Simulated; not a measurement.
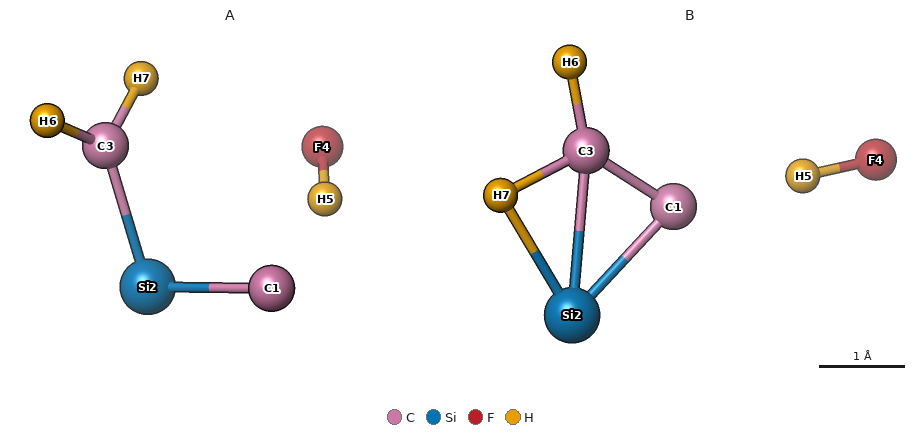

Two geometries of C₂H₃FSi, drawn at one scale. One is the start of a relaxation, the other its converged end. Style: ball-and-stick. Shown at a tilt.

These are results of an electronic-structure code, RKS PBE0-D4/def2-TZVP, not measurements. (force threshold 0.005 eV/Å; at most 200 steps)

Which one is relaxed?

Answer. Structure B is the relaxed one. Over 33 accepted moves (34 points after the start) the energy falls by 326.8 kJ/mol. The largest force component goes from 0.57 to 0.0013 eV/Å. The line search rejected the trial step at point 1 of the run, counted from 0. The atom that moves furthest after the best rigid fit is H7 (2.16 Å). By element the largest moves are H 2.16 Å, C 1.61 Å, F 1.14 Å, Si 0.62 Å. Among the contacts that change: C1–C3 2.685 → 1.344 Å, Si2–H7 2.502 → 1.741 Å, Si2–C3 1.782 → 1.970 Å, C3–H7 1.105 → 1.218 Å. New bonds form: C1–C3 (2.69 → 1.34 Å). Among the angles between lasting bonds that change: C1–Si2–C3 98.7° → 41.3°, Si2–C3–H7 118.2° → 60.9°, Si2–C3–H6 124.1° → 163.2°.

Time and hardware: the PBE0-D4/def2-TZVP run behind this (7 atoms in its input) took 99 s of wall time on 2 threads of Arm Neoverse V1. Launch command: `dft run in.yaml --threads 2 --pin off --events-out ev --progress --plain --max-ram 4352MiB`. The host was shared, and the program was a development build.
